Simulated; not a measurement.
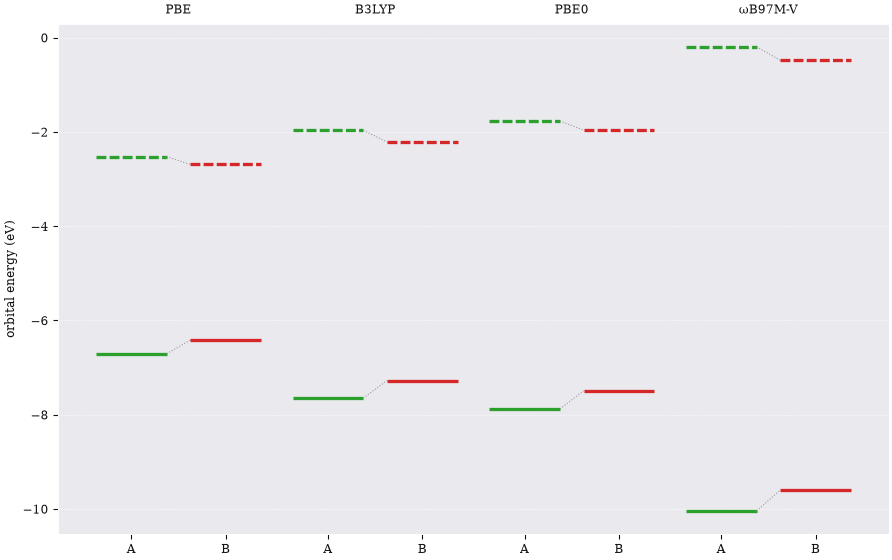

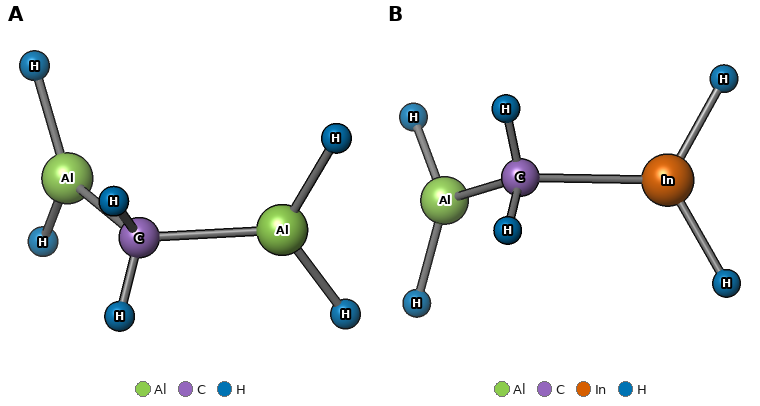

One change: A, CH₆Al₂ (SMILES [AlH2][CH2][AlH2]), becomes B, CH₆AlIn (SMILES [AlH2][CH2][InH2]). AlH₂ on C is replaced by InH₂. HOMO (solid) and LUMO (dashed) computed in def2-TZVPP at PBE0-D4/def2-TZVP geometries, both minima by their frequencies, gas phase.

**What does the change do to HOMO and LUMO?**

PBE: the HOMO rises by 0.29 eV, the LUMO falls by 0.17 eV, and the separation goes from 4.18 to 3.73 eV. B3LYP: the HOMO rises by 0.37 eV, the LUMO falls by 0.24 eV, and the separation goes from 5.68 to 5.06 eV. PBE0: the HOMO rises by 0.39 eV, the LUMO falls by 0.19 eV, and the separation goes from 6.11 to 5.53 eV. ωB97M-V: the HOMO rises by 0.44 eV, the LUMO falls by 0.28 eV, and the separation goes from 9.84 to 9.12 eV.

**Do the functionals agree on the effect?**

They agree on the direction for both levels; the HOMO shift lies between 0.29 and 0.44 eV and the LUMO shift between −0.28 and −0.17 eV, while the separations themselves differ by up to 5.7 eV between functionals.

Note: core potentials past krypton; spin-orbit coupling is left out, and with In it can shift these values.
